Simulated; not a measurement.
C3H7FS: molecular dynamics

System: C3H7FS.
Method: RKS PBE, rpa/6-31G*.

The geometry comes from this level: PBE0-D4/def2-TZVP.

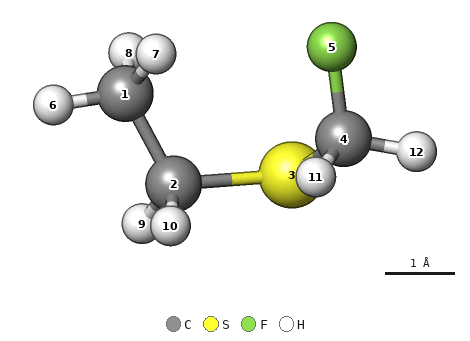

Figure 1. The structure as given in the input (ball-and-stick view, seen at a tilt; atoms are numbered from 1 in the order of the input). Bond lengths as drawn: C–C 1.52 Å, C–F 1.38 Å, C–H 1.09 Å and C–S 1.78 to 1.81 Å.

**The input**
```yaml
crystal:
  periodic: [false, false, false]
  atoms:
    - {symbol: C, position_ang: [-1.089640, -0.171941, 1.094299]}
    - {symbol: C, position_ang: [0.355282, -0.571765, 0.870906]}
    - {symbol: S, position_ang: [0.754286, -1.054636, -0.826162]}
    - {symbol: C, position_ang: [0.750496, 0.521647, -1.646343]}
    - {symbol: F, position_ang: [-0.514188, 1.004259, -1.930498]}
    - {symbol: H, position_ang: [-1.260351, 0.051262, 2.151501]}
    - {symbol: H, position_ang: [-1.351042, 0.711383, 0.510790]}
    - {symbol: H, position_ang: [-1.764598, -0.977328, 0.799401]}
    - {symbol: H, position_ang: [0.613019, -1.450587, 1.467495]}
    - {symbol: H, position_ang: [1.044039, 0.224658, 1.166571]}
    - {symbol: H, position_ang: [1.258506, 1.270191, -1.032698]}
    - {symbol: H, position_ang: [1.281093, 0.387456, -2.591463]}
basis:
  gaussian: {orbitals: "6-31G*"}
hamiltonian: {xc: {name: PBE}}
correlation: {method: rpa}
md: {timestep: 0.5 fs, n_steps: 50, ensemble: nvt_langevin, temperature: 500, initial_velocities: maxwell_boltzmann, friction: 0.01, seed: 229}
```

Machine: 4 threads of Arm Neoverse V2, 23 GiB of memory available, shared host.

Launched with:
```bash
dft run in.yaml --threads 4 --pin off --events-out ev --progress --plain --max-ram 10444MiB
```

**What the program printed**
```
Error: forces are implemented only for Hartree–Fock and Kohn–Sham states of molecules, for MP2, coupled cluster and FCI on these and for active spaces without a correction or with SC-NEVPT2: ask for no forces
```

**What the run reported**

- outcome: refused by the program

**Diagnosis**

The program refused the input: “forces are implemented only for Hartree–Fock and Kohn–Sham states of molecules, for MP2, coupled cluster and FCI on these and for active spaces without a correction or with SC-NEVPT2: ask for no forces”

The run behind this (12 atoms in its input) lasted 0.05 s of wall time on 4 threads of Arm Neoverse V2. The machine was shared, and the program was a development build.
